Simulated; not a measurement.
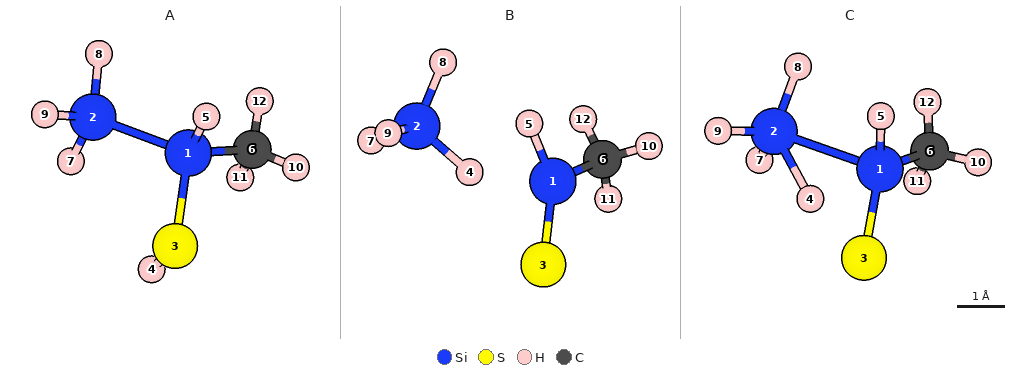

Three geometries of CH8SSi2: a saddle point and the two minima that it joins, in shuffled order. Style: ball-and-stick. Shown from a free direction. Sticks join atoms that are closer than about 1.2 times the sum of their covalent radii (a little more with hydrogen).

Stationary points at PBE0-D4/def2-TZVP, single-point energies with CCSD(T)/CBS, wB97X-V, r2SCAN-D4, B97M-V (def2-TZVPP where no basis is named). The energies are electronic, without zero-point or thermal terms, and both ends are the minima reached downhill from the saddle, with any fragments still in contact. CCSD(T)/CBS stands for a frozen-core estimate: MP2 correlation extrapolated from def2-TZVPP and def2-QZVPP, CCSD(T) minus MP2 from the smaller set.

Q: Which frame is the transition state, what reaction does it lead through, and what barrier is to be expected?

A: Frame C is the saddle point. Counted by bonded pieces, A holds CH₈SSi₂ and B holds CH₄SSi + SiH₄. From A over the saddle to B, a bond forms: Si2–H4 (3.52 → 1.83 → 1.50 Å). Bonds break: Si1–Si2 (2.34 → 2.60 → 3.37 Å), S3–H4 (1.34 → 1.89 → 3.29 Å). The saddle has one imaginary mode, 1088i cm⁻¹. With CCSD(T)/CBS the barrier is 50.5 kcal/mol from A and 26.6 kcal/mol from B, and B lies 23.9 kcal/mol above A.

```csv
level,barrier from A (kcal/mol),barrier from B (kcal/mol),B less A (kcal/mol)
CCSD(T)/CBS,50.5,26.6,23.9
wB97X-V,53.9,27.6,26.3
r2SCAN-D4,45.1,21.1,24.0
B97M-V,46.1,23.2,23.0
```

Against CCSD(T)/CBS, wB97X-V comes closest on the barrier from A (+3.4 kcal/mol) and r2SCAN-D4 misses most (−5.4 kcal/mol).

Wall-clock times with 12 atoms in the input, where recorded: r2SCAN-D4/def2-TZVPP (3 runs), 3.4 to 3.8 s each; wB97X-V/def2-TZVPP (3 runs), 7 s each; B97M-V/def2-TZVPP (3 runs), 7.5 to 8 s each; PBE0-D4/def2-TZVP vibrational analysis (3 runs), 2 min each. They ran on 4 threads of Arm Neoverse V2. Launch command: `dft run in.yaml --threads 4 --pin off --events-out ev --progress --plain --max-ram 9574MiB`. This isn't a like-for-like benchmark. The hosts were shared, and the program was a development build.
